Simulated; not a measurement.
## Energy and gradient calculation, with input and output: HfN4H8

System: HfN4H8, SMILES N[Hf](N)(N)N.
Method: CCSD(T)/def2-SV(P), RHF, core potentials def2-SV(P).

The geometry comes from this level: PBE0-D4/def2-TZVP.

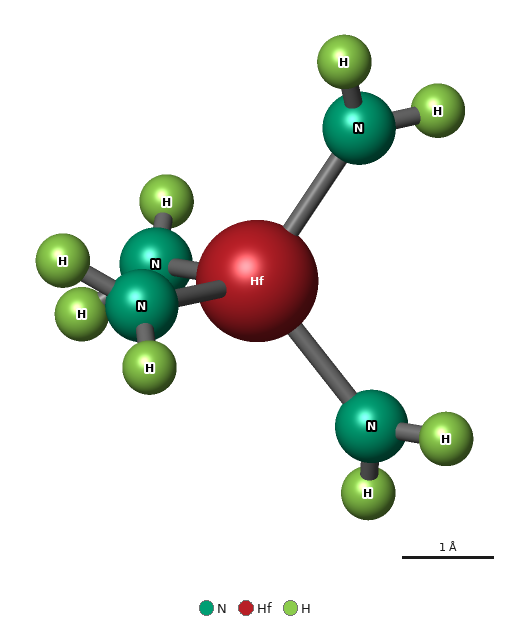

Fig. 1: The input geometry (ball-and-stick view, seen at a tilt). Sticks mark near contacts.

The input:
```yaml
basis:
  gaussian: {orbitals: def2-SV_P_.json}
crystal:
  periodic: [false, false, false]
  atoms:
    - {symbol: "N", position_ang: [-1.892290, 0.539860, -0.567300]}
    - {symbol: Hf, position_ang: [0.000170, -0.000190, 0.000180]}
    - {symbol: "N", position_ang: [-0.092830, -1.827950, 0.920030]}
    - {symbol: N, position_ang: [1.218200, -0.104950, -1.643110]}
    - {symbol: N, position_ang: [0.766900, 1.394050, 1.289870]}
    - {symbol: H, position_ang: [-2.332080, 1.439560, -0.439190]}
    - {symbol: H, position_ang: [-2.571790, -0.096310, -0.961490]}
    - {symbol: H, position_ang: [-0.819050, -2.103730, 1.566890]}
    - {symbol: H, position_ang: [0.512350, -2.620290, 0.761180]}
    - {symbol: H, position_ang: [0.933270, -0.115740, -2.611560]}
    - {symbol: H, position_ang: [2.228090, -0.081500, -1.605960]}
    - {symbol: H, position_ang: [0.882860, 1.300200, 2.288380]}
    - {symbol: H, position_ang: [1.166170, 2.276990, 1.002090]}
correlation: {method: ccsd_t}
output: {forces: true}
```

Run as:
```bash
dft run input.yaml --threads 1 --pin off --max-ram 3480MiB --events-out events.jsonl --progress --plain --runs-dir runs
```

Log:
```
Functional definition: HF
  name "HF"
  exchange = exact_x
  correlation = 0
1155 factors; integrals over basis functions are off by at most 5.3e-4 eV
mean field evaluation 1: about -7333.2472 eV, gradient 6.4e1 eV
mean field evaluation 2: about -7333.8405 eV, gradient 6.5e1 eV
mean field evaluation 4: about -7342.7208 eV, gradient 3.3e0 eV
mean field evaluation 8: about -7342.8443 eV, gradient 2.1e-1 eV
mean field evaluation 16: about -7342.8447 eV, gradient 8.2e-7 eV
mean field -7342.84473195 eV, -269.8445667403 hartree, gradient 8.7e-7 eV, S^2 0.000000; 0 other end points of the search recorded, 0 dependent functions left out
4 core orbitals not correlated: weight in the atoms' cores, before any rotation towards them, 1.000 or more for the frozen orbitals, at most 0.000 for the correlated occupied ones
reference -7342.84473195 eV, -269.8445667403 hartree; 20, 20 occupied and 73, 73 virtual orbitals, 1155 factors
second order -22.70237186 eV of doubles, -0.00000000 eV of singles
cycle   1  -22.94703633 eV  change   -2.4e-1 eV  update   1.2e-1
cycle   2  -23.51792782 eV  change   -5.7e-1 eV  update   3.8e-2
cycle   3  -23.70128299 eV  change   -1.8e-1 eV  update   2.2e-2
cycle   4  -23.70292731 eV  change   -1.6e-3 eV  update   5.7e-3
cycle   5  -23.69947426 eV  change    3.5e-3 eV  update   2.2e-3
cycle   6  -23.69913296 eV  change    3.4e-4 eV  update   6.5e-4
cycle   7  -23.69878212 eV  change    3.5e-4 eV  update   2.1e-4
cycle   8  -23.69880199 eV  change   -2.0e-5 eV  update   6.4e-5
cycle   9  -23.69880611 eV  change   -4.1e-6 eV  update   2.3e-5
cycle  10  -23.69878785 eV  change    1.8e-5 eV  update   7.7e-6
perturbative correction -0.59562398 eV, -0.0218887776 hartree
the calculation of the forces begins
Total energy: -7367.13914378 eV, -270.7373699078 hartree
Atom 0 at    -1.892290     0.539860    -0.567300 Å, force     0.191450    -0.035928     0.049928 eV/Å
Atom 1 at     0.000170    -0.000190     0.000180 Å, force     0.000195     0.000798    -0.000994 eV/Å
Atom 2 at    -0.092830    -1.827950     0.920030 Å, force     0.027015     0.177251    -0.088197 eV/Å
Atom 3 at     1.218200    -0.104950    -1.643110 Å, force    -0.131250    -0.003692     0.153606 eV/Å
Atom 4 at     0.766900     1.394050     1.289870 Å, force    -0.088613    -0.139867    -0.112177 eV/Å
Atom 5 at    -2.332080     1.439560    -0.439190 Å, force    -0.325683     0.621749     0.068403 eV/Å
Atom 6 at    -2.571790    -0.096310    -0.961490 Å, force    -0.476821    -0.425122    -0.285210 eV/Å
Atom 7 at    -0.819050    -2.103730     1.566890 Å, force    -0.488406    -0.200218     0.457436 eV/Å
Atom 8 at     0.512350    -2.620290     0.761180 Å, force     0.415632    -0.564069    -0.085658 eV/Å
Atom 9 at     0.933270    -0.115740    -2.611560 Å, force    -0.174361    -0.017593    -0.685212 eV/Å
Atom 10 at     2.228090    -0.081500    -1.605960 Å, force     0.699915     0.004322     0.010744 eV/Å
Atom 11 at     0.882860     1.300200     2.288380 Å, force     0.082789    -0.037258     0.699990 eV/Å
Atom 12 at     1.166170     2.276990     1.002090 Å, force     0.268136     0.619628    -0.182659 eV/Å
Dipole moment:     0.000342    -0.001429     0.000861 e Å
```

Summary:

| quantity | value |
| --- | --- |
| outcome | converged |
| total energy | −270.737370 hartree |
| SCF energy | −269.844567 hartree |
| MP2 energy | −270.678864 hartree |
| CCSD energy | −270.715481 hartree |
| correlation energy | −0.892803 hartree |
| (T) correction | −0.021889 hartree |
| basis functions | 97 |
| largest force | 0.707 eV/Å |
| T1 diagnostic | 0.014 |
| SCF solution under orbital rotations | stable |
| hardware | 1 thread of Arm Neoverse V1, 112 GiB of memory available, shared host |
| wall time | 2.9 min |
| peak memory | 0.75 GiB |
